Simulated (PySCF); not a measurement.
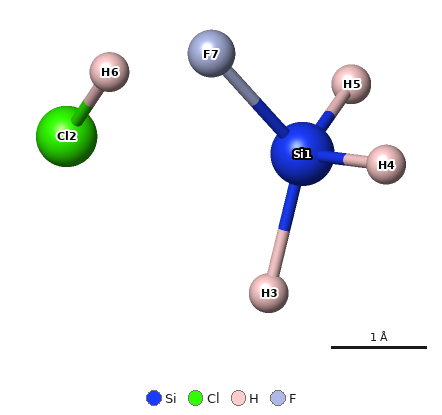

*The starting structure (ball-and-stick view, seen at a tilt; atoms are numbered from 1 in the order of the input).*

Run report: SiH4ClF, geometry relaxation (part 1 of 2)

System: SiH4ClF.
Method: RKS PBE0-D4/def2-TZVP, density fitting (PySCF 2.14.0).

The geometry is a transition state displaced along its imaginary mode. The reaction was set up to form Si1–F7 and Cl2–H6 and to break Si1–Cl2 and H6–F7 (atoms counted from 1 in the order of the input); sticks are drawn by distance alone.

### The program's output
```
relax step 1: E = -23174.658957 eV, largest force component 1.1089 eV/A
relax step 2: E = -23175.223968 eV, largest force component 0.6839 eV/A
relax step 3: E = -23175.510351 eV, largest force component 1.0196 eV/A
relax step 4: E = -23175.574625 eV, largest force component 0.9312 eV/A
relax step 5: E = -23175.605544 eV, largest force component 0.5040 eV/A
relax step 6: E = -23175.603427 eV, largest force component 0.9760 eV/A
relax step 7: E = -23175.627693 eV, largest force component 0.6751 eV/A
relax step 8: E = -23175.569321 eV, largest force component 1.3239 eV/A
relax step 9: E = -23175.644855 eV, largest force component 0.1544 eV/A
relax step 10: E = -23175.647399 eV, largest force component 0.0573 eV/A
relax step 11: E = -23175.648620 eV, largest force component 0.0719 eV/A
relax step 12: E = -23175.649491 eV, largest force component 0.0567 eV/A
relax step 13: E = -23175.649746 eV, largest force component 0.0238 eV/A
relax step 14: E = -23175.649925 eV, largest force component 0.0302 eV/A
relax step 15: E = -23175.650320 eV, largest force component 0.0279 eV/A
relax step 16: E = -23175.651143 eV, largest force component 0.0361 eV/A
relax step 17: E = -23175.651630 eV, largest force component 0.0331 eV/A
relax step 18: E = -23175.652136 eV, largest force component 0.0246 eV/A
relax step 19: E = -23175.652577 eV, largest force component 0.0445 eV/A
relax step 20: E = -23175.652928 eV, largest force component 0.0209 eV/A
relax step 21: E = -23175.653212 eV, largest force component 0.0342 eV/A
relax step 22: E = -23175.653397 eV, largest force component 0.0355 eV/A
relax step 23: E = -23175.653539 eV, largest force component 0.0232 eV/A
relax step 24: E = -23175.653684 eV, largest force component 0.0186 eV/A
relax step 25: E = -23175.653775 eV, largest force component 0.0142 eV/A
relax step 26: E = -23175.653851 eV, largest force component 0.0116 eV/A
relax step 27: E = -23175.653892 eV, largest force component 0.0410 eV/A
relax step 28: E = -23175.654002 eV, largest force component 0.0148 eV/A
relax step 29: E = -23175.654060 eV, largest force component 0.0109 eV/A
relax step 30: E = -23175.654104 eV, largest force component 0.0122 eV/A
relax step 31: E = -23175.654135 eV, largest force component 0.0065 eV/A
```

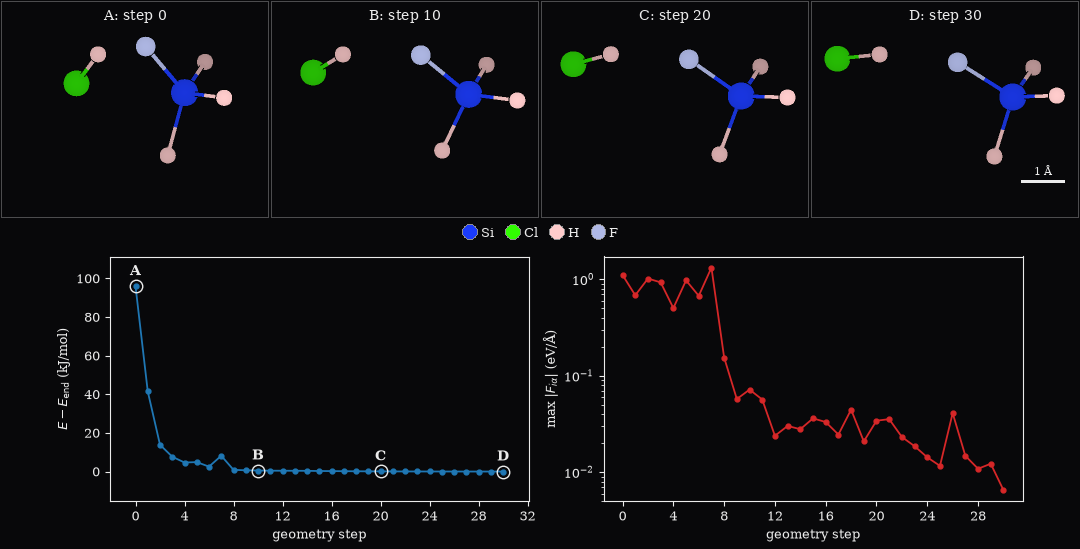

*Frames of the relaxation (ball-and-stick view, seen at a tilt) above the curves, on which the letters mark them (the first geometry is step 0 here and step 1 in the log).*

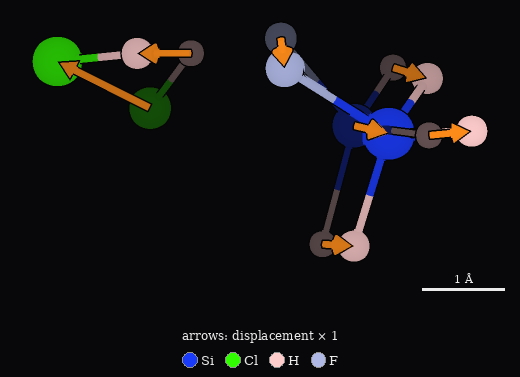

*Start (faint) and end (solid) with the displacements as orange arrows, at true length (ball-and-stick view, seen at a tilt). The two geometries are laid on each other by the best rigid fit.*

Cl2 moves most after the best rigid fit: 1.28 Å. By element the largest moves are Cl 1.28 Å, H 0.72 Å, Si 0.46 Å, F 0.42 Å. Among the contacts that change: Si1–H3 1.544 → 1.480 Å, Si1–F7 1.665 → 1.612 Å, Cl2–H6 1.327 → 1.285 Å, Si1–H4 1.441 → 1.480 Å. Among the angles that change: H4–Si1–F7 89.7° → 107.4°, H3–Si1–F7 125.4° → 107.7°, H3–Si1–H4 103.6° → 111.2°. The energy falls by 96.0 kJ/mol in 30 geometry steps. Largest force component: 1.1 eV/Å at the start, 0.0065 eV/Å at the end. (Atoms are counted from 1 in the order of the input.)

```
Total energy -23175.654135 eV, <S^2> 0.0000
```

### Trajectory as extended XYZ (Å, eV, eV/Å), 29 of the 31 frames kept, from step=1 to step=31
```
7
Properties=species:S:1:pos:R:3:forces:R:3 step=1 energy=-23174.65896
Si   -0.6149    0.2411    0.0539   -0.2954   1.1089  -0.4559
Cl    1.7247   -0.5218   -1.0405    0.8978  -0.3211  -1.0068
H    -0.2532    1.4257   -0.8687   -0.0282  -0.8984   0.6851
H    -1.3530    0.8601    1.1252   -1.0301   0.3346   0.3523
H    -1.2839   -0.8538   -0.6686   -0.0358   0.0038   0.0132
H     1.3776   -0.6932    0.2284    0.7036  -0.2754  -0.1956
F     0.4027   -0.4581    1.1705   -0.2109   0.0475   0.6057
7
Properties=species:S:1:pos:R:3:forces:R:3 step=2 energy=-23175.22397
Si   -0.7014    0.2791    0.1168   -0.3900   0.3586  -0.0455
Cl    1.8904   -0.6050   -1.1155    0.4134  -0.3018  -0.1253
H    -0.1933    1.3542   -0.7726    0.0572  -0.1850   0.1721
H    -1.5415    0.8838    1.1429   -0.6289   0.1674   0.0940
H    -1.3264   -0.8281   -0.6399    0.0047   0.0642   0.0570
H     1.4744   -0.7197    0.1353    0.6001  -0.0761  -0.6839
F     0.3982   -0.3643    1.1323   -0.0576  -0.0292   0.5316
7
Properties=species:S:1:pos:R:3:forces:R:3 step=3 energy=-23175.51035
Si   -0.8047    0.3030    0.2207    0.1067   0.5858  -0.6058
Cl    2.0712   -0.7270   -1.2008    0.5482  -0.1411  -1.0196
H    -0.1351    1.3029   -0.6848   -0.4594  -0.1731   0.3036
H    -1.7996    0.9153    1.1427    0.0764  -0.1056  -0.1163
H    -1.3544   -0.8177   -0.5825   -0.0563   0.0516   0.1685
H     1.6183   -0.7197   -0.0212   -0.0763  -0.0411   0.6734
F     0.4007   -0.2615    1.1276   -0.1419  -0.1754   0.5940
7
Properties=species:S:1:pos:R:3:forces:R:3 step=4 energy=-23175.57463
Si   -0.8208    0.3305    0.2337   -0.0332  -0.5642   0.5035
Cl    2.1592   -0.8295   -1.2891   -0.2195   0.0859   0.8139
H    -0.2940    1.2652   -0.7478    0.1586   0.3696  -0.2199
H    -1.8249    0.9563    1.1397    0.2047  -0.0557  -0.0580
H    -1.3829   -0.8652   -0.4329   -0.0426   0.0282   0.0208
H     1.7193   -0.6540   -0.0529    0.4187  -0.1788  -0.9312
F     0.4301   -0.2058    1.1445   -0.4894   0.3134  -0.1306
7
Properties=species:S:1:pos:R:3:forces:R:3 step=5 energy=-23175.60554
Si   -0.8277    0.3661    0.2555   -0.3382  -0.4852   0.1697
Cl    2.2173   -0.8124   -1.3223    0.2392  -0.0366  -0.5040
H    -0.3101    1.3578   -0.6735    0.2640   0.3209  -0.2336
H    -1.7734    0.9681    1.2066   -0.0693   0.1202   0.1663
H    -1.4544   -0.7640   -0.4447   -0.1547  -0.0634  -0.1900
H     1.7504   -0.8160   -0.1399   -0.0975  -0.0215   0.4176
F     0.3682   -0.3038    1.1019    0.1578   0.1658   0.1755
7
Properties=species:S:1:pos:R:3:forces:R:3 step=6 energy=-23175.60343
Si   -0.8629    0.3756    0.2559    0.1610   0.9760  -0.8699
Cl    2.2687   -0.9794   -1.3030    0.0068  -0.0408   0.0020
H    -0.2375    1.3466   -0.7428   -0.4100  -0.5168   0.4320
H    -1.7367    1.0936    1.1876   -0.2515   0.1009   0.1505
H    -1.5721   -0.7275   -0.4189    0.0198  -0.1140  -0.0073
H     1.7634   -0.9203   -0.1228    0.0695   0.0134  -0.0185
F     0.3454   -0.1916    1.1280    0.4011  -0.4170   0.3106
7
Properties=species:S:1:pos:R:3:forces:R:3 step=7 energy=-23175.62769
Si   -0.8737    0.3627    0.2829    0.6751  -0.0652   0.1225
Cl    2.2599   -0.8870   -1.3840    0.1533  -0.0456  -0.3731
H    -0.3534    1.3585   -0.6823   -0.0534  -0.0402   0.0029
H    -1.7633    1.0011    1.2618   -0.1399   0.0420   0.1625
H    -1.5436   -0.7614   -0.4083    0.0550  -0.0382   0.0542
H     1.8112   -0.8676   -0.1924   -0.0924   0.0299   0.3460
F     0.4214   -0.2044    1.1070   -0.5977   0.1177  -0.3126
7
Properties=species:S:1:pos:R:3:forces:R:3 step=9 energy=-23175.64485
Si   -0.8774    0.3902    0.2542   -0.1544   0.0250  -0.0459
Cl    2.3314   -0.9274   -1.3065   -0.0139  -0.0172   0.0598
H    -0.2781    1.4057   -0.6381    0.0092   0.0027   0.0037
H    -1.8137    1.0131    1.2181    0.0067  -0.0052  -0.0040
H    -1.5372   -0.6882   -0.5135   -0.0295   0.0201  -0.0284
H     1.8219   -0.8925   -0.1253    0.0549  -0.0012  -0.0686
F     0.3030   -0.2959    1.1051    0.1282  -0.0249   0.0844
7
Properties=species:S:1:pos:R:3:forces:R:3 step=10 energy=-23175.64740
Si   -0.8831    0.3937    0.2683    0.0140  -0.0573   0.0018
Cl    2.3439   -0.9417   -1.3293    0.0167  -0.0169  -0.0156
H    -0.2820    1.4208   -0.6091   -0.0044   0.0132  -0.0023
H    -1.8073    0.9993    1.2514   -0.0093   0.0135   0.0251
H    -1.5635   -0.6602   -0.5192    0.0162   0.0200   0.0092
H     1.8452   -0.9067   -0.1467    0.0101   0.0050   0.0118
F     0.3126   -0.3072    1.0969   -0.0423   0.0210  -0.0293
7
Properties=species:S:1:pos:R:3:forces:R:3 step=11 energy=-23175.64862
Si   -0.8926    0.3919    0.2783    0.0719  -0.0251  -0.0050
Cl    2.3691   -0.9608   -1.3430    0.0187  -0.0131  -0.0241
H    -0.2946    1.4269   -0.5925   -0.0101   0.0129  -0.0045
H    -1.8044    0.9940    1.2749   -0.0181  -0.0013   0.0256
H    -1.5796   -0.6488   -0.5195    0.0026   0.0039   0.0174
H     1.8761   -0.9136   -0.1592   -0.0067   0.0065   0.0271
F     0.3111   -0.3177    1.0877   -0.0573   0.0143  -0.0365
7
Properties=species:S:1:pos:R:3:forces:R:3 step=12 energy=-23175.64949
Si   -0.8997    0.3933    0.2862    0.0467  -0.0175   0.0322
Cl    2.4021   -0.9929   -1.3600    0.0036  -0.0056   0.0078
H    -0.3015    1.4454   -0.5659   -0.0153  -0.0100   0.0047
H    -1.8014    0.9779    1.3049    0.0065  -0.0032   0.0017
H    -1.6062   -0.6242   -0.5250    0.0186   0.0080   0.0072
H     1.9130   -0.9310   -0.1747   -0.0085   0.0039   0.0029
F     0.3036   -0.3433    1.0713   -0.0517   0.0228  -0.0567
7
Properties=species:S:1:pos:R:3:forces:R:3 step=13 energy=-23175.64975
Si   -0.9055    0.3874    0.2882   -0.0139   0.0193   0.0123
Cl    2.4196   -1.0011   -1.3611   -0.0006  -0.0033   0.0168
H    -0.3167    1.4433   -0.5635   -0.0016   0.0146  -0.0060
H    -1.8042    0.9658    1.3137    0.0043  -0.0079  -0.0085
H    -1.6081   -0.6281   -0.5265   -0.0035  -0.0090   0.0017
H     1.9287   -0.9305   -0.1769   -0.0085   0.0029  -0.0045
F     0.3011   -0.3465    1.0641    0.0238  -0.0180  -0.0119
7
Properties=species:S:1:pos:R:3:forces:R:3 step=14 energy=-23175.64993
Si   -0.9084    0.3856    0.2920    0.0302  -0.0267   0.0091
Cl    2.4275   -1.0038   -1.3690   -0.0047  -0.0015   0.0289
H    -0.3227    1.4516   -0.5505   -0.0016   0.0041   0.0056
H    -1.7998    0.9524    1.3293   -0.0043  -0.0046  -0.0032
H    -1.6127   -0.6220   -0.5319   -0.0121   0.0075   0.0046
H     1.9322   -0.9345   -0.1861   -0.0064   0.0013  -0.0171
F     0.3001   -0.3643    1.0526   -0.0011   0.0193  -0.0274
7
Properties=species:S:1:pos:R:3:forces:R:3 step=15 energy=-23175.65032
Si   -0.9094    0.3815    0.2943    0.0108  -0.0279   0.0071
Cl    2.4342   -0.9987   -1.3732   -0.0025  -0.0022   0.0245
H    -0.3306    1.4618   -0.5351   -0.0041  -0.0046   0.0068
H    -1.8006    0.9299    1.3420    0.0017  -0.0015  -0.0030
H    -1.6152   -0.6185   -0.5384   -0.0013   0.0153   0.0027
H     1.9292   -0.9352   -0.1941   -0.0066   0.0016  -0.0155
F     0.3040   -0.3744    1.0408    0.0022   0.0191  -0.0222
7
Properties=species:S:1:pos:R:3:forces:R:3 step=16 energy=-23175.65114
Si   -0.9098    0.3755    0.3010   -0.0067  -0.0044   0.0042
Cl    2.4477   -0.9796   -1.3798   -0.0073  -0.0045   0.0361
H    -0.3549    1.4831   -0.5088   -0.0075  -0.0084   0.0068
H    -1.7969    0.8848    1.3713    0.0084   0.0044   0.0035
H    -1.6152   -0.6129   -0.5444    0.0023   0.0027  -0.0107
H     1.9120   -0.9278   -0.2127    0.0082   0.0026  -0.0361
F     0.3234   -0.3804    1.0137    0.0035   0.0088  -0.0033
```

Run time: the PBE0-D4/def2-TZVP run behind this (7 atoms in its input) took 2.6 min on 4 threads of Arm Neoverse V2. The host was shared, so the time is rough.
